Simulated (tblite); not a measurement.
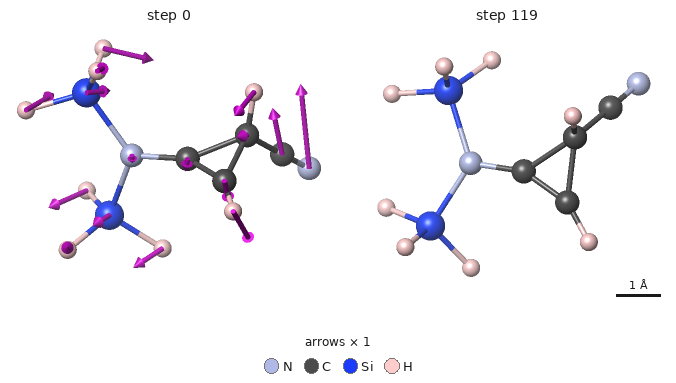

The structure of C₄H₈N₂Si₂ before (left) and after (right) a relaxation, at one scale. The purple arrows give the displacements, at their true length.

Style: ball-and-stick. Shown at a tilt.

Level of theory: GFN2-xTB geometry optimisation, gas phase (tblite 0.8.0). 

Question: Describe what moved and what it gained.

Answer: The atom that moves furthest after the best rigid fit is an N atom (2.07 Å). Largest moves by element: N 2.07 Å, H 1.57 Å, C 1.21 Å, Si 0.78 Å. Among the contacts that change: C–N 1.423 → 1.344 Å, C–C 1.465 → 1.419 Å, N–Si 1.802 → 1.762 Å, H–Si 1.495 → 1.460 Å. Among the angles between lasting bonds that change: H–Si–H 106.4° → 113.2°, C–C–H 120.0° → 113.5°, Si–N–Si 121.9° → 128.0°. Among other motions, torsion angles change about C–N by about 70°, N–Si by about 30°, N–Si by about 20°. After 119 geometry steps the energy has fallen by 14.3 kcal/mol.

Run time: the GFN2-xTB geometry optimisation behind this (16 atoms in its input) took 1.6 s of wall time on one thread of Arm Neoverse N1, with a peak memory of 0.18 GiB. The host was shared with other jobs, which can slow a run.
